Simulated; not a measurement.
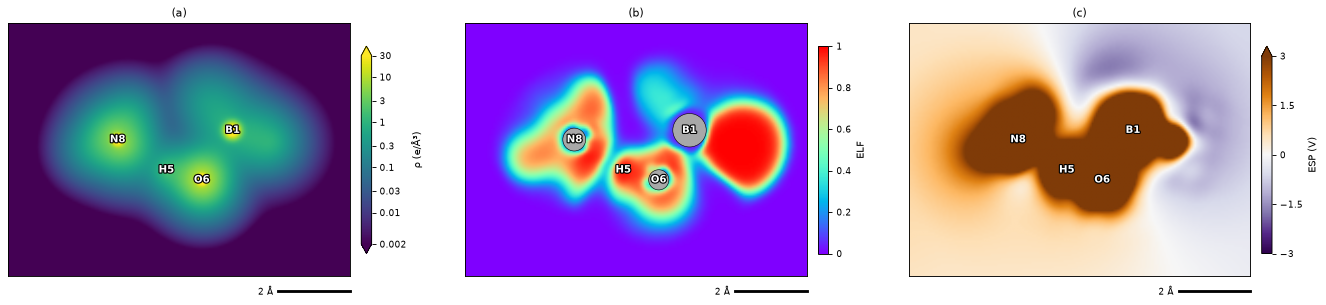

*BFH₄O···NH₃. (a) electron density; (b) electron localisation function; (c) molecular electrostatic potential on the plane of atoms B1, O6 and H5. Grey discs cover the atomic cores in the ELF map.*

All numbers below come from an electronic-structure code, UKS B3LYP/def2-SVP.

Input file:

```
crystal:
  periodic: [false, false, false]
  atoms:
    - { symbol: B, position_ang: [0.122587, -1.531221, -1.04543] }
    - { symbol: F, position_ang: [1.058769, -1.034098, 1.444795] }
    - { symbol: H, position_ang: [1.03592, -2.292118, -1.244846] }
    - { symbol: H, position_ang: [-0.94432, -1.854156, -0.595203] }
    - { symbol: H, position_ang: [-0.5809, 1.379387, -0.034282] }
    - { symbol: O, position_ang: [0.231985, -0.176219, -1.473878] }
    - { symbol: H, position_ang: [0.578678, -0.25798, 1.535163] }
    - { symbol: "N", position_ang: [-0.660324, 1.595793, 0.961415] }
    - { symbol: H, position_ang: [1.113055, 0.004077, -1.82787] }
    - { symbol: H, position_ang: [-0.299005, 2.540373, 1.099733] }
    - { symbol: H, position_ang: [-1.656444, 1.626263, 1.180302] }
magnetization:
  spin_polarized: true
basis:
  gaussian: { orbitals: def2-SVP }
hamiltonian:
  xc: b3lyp
relax:
  f_tol: 0.03
  max_steps: 50
output:
  orbitals: {}
```

Command:

```sh
dft run input.yaml --threads 2 --pin off --max-ram 3072MiB --backend cpu --events-out ev --progress --plain --runs-dir out
```

The fields are those of the relaxed geometry.

Question: What does the map show?

Answer: The section cuts through B, H, O and N sites.
N8···H5 (1.60 Å): the density falls to about 0.47 e/Å³ on the way; the ELF dips to about 0.35 between them; by its geometry a hydrogen bond between the two molecules, with no shared pair.
B–O (1.63 Å): ρ is about 1.1 e/Å³ halfway; the ELF peaks at about 0.90 between the atoms: a polar covalent bond.
Outside the dense part of the complex the potential is most negative (−1.7 V) near H3, which lies off the plane.

The B3LYP/def2-SVP relaxation behind this (11 atoms in its input) took 82 s of wall time on 2 threads of Arm Neoverse V1, with a peak memory of 0.23 GiB. The host was shared, and the program was a development build.
